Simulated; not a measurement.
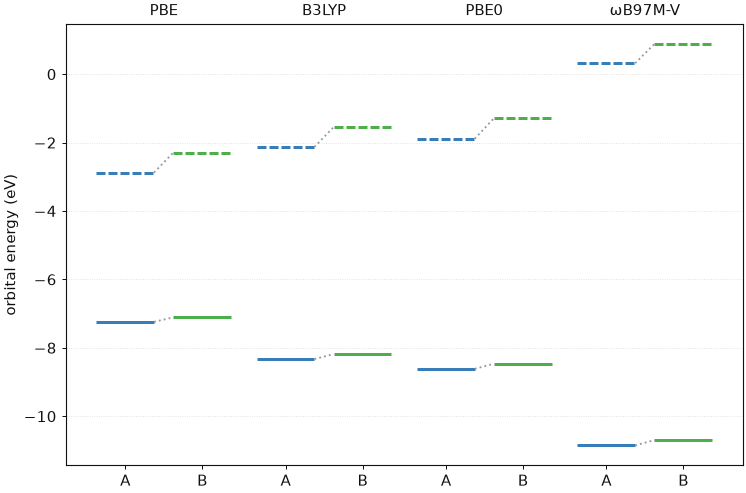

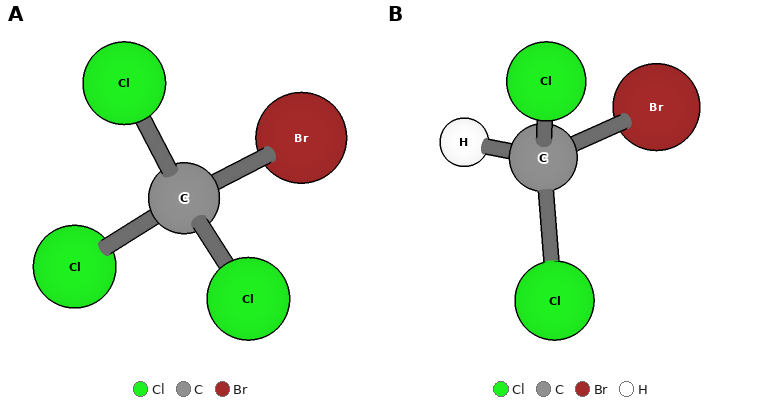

One change: A, CBrCl₃ (SMILES ClC(Cl)(Cl)Br), becomes B, CHBrCl₂ (SMILES ClC(Cl)Br). Cl on C is replaced by H. HOMO (solid) and LUMO (dashed) computed in def2-TZVPP at PBE0-D4/def2-TZVP geometries, both minima by their frequencies, gas phase. Empty levels above zero depend strongly on the basis.

> What does the change do to HOMO and LUMO?

PBE: the HOMO rises by 0.13 eV, the LUMO rises by 0.58 eV, and the separation goes from 4.36 to 4.82 eV. B3LYP: the HOMO rises by 0.15 eV, the LUMO rises by 0.58 eV, and the separation goes from 6.20 to 6.64 eV. PBE0: the HOMO rises by 0.15 eV, the LUMO rises by 0.60 eV, and the separation goes from 6.73 to 7.18 eV. ωB97M-V: the HOMO rises by 0.16 eV, the LUMO rises by 0.56 eV, and the separation goes from 11.17 to 11.58 eV.

> Do the functionals agree on the effect?

They agree on the direction for both levels; the HOMO shift lies between 0.13 and 0.16 eV and the LUMO shift between 0.56 and 0.60 eV, while the separations themselves differ by up to 6.8 eV between functionals.
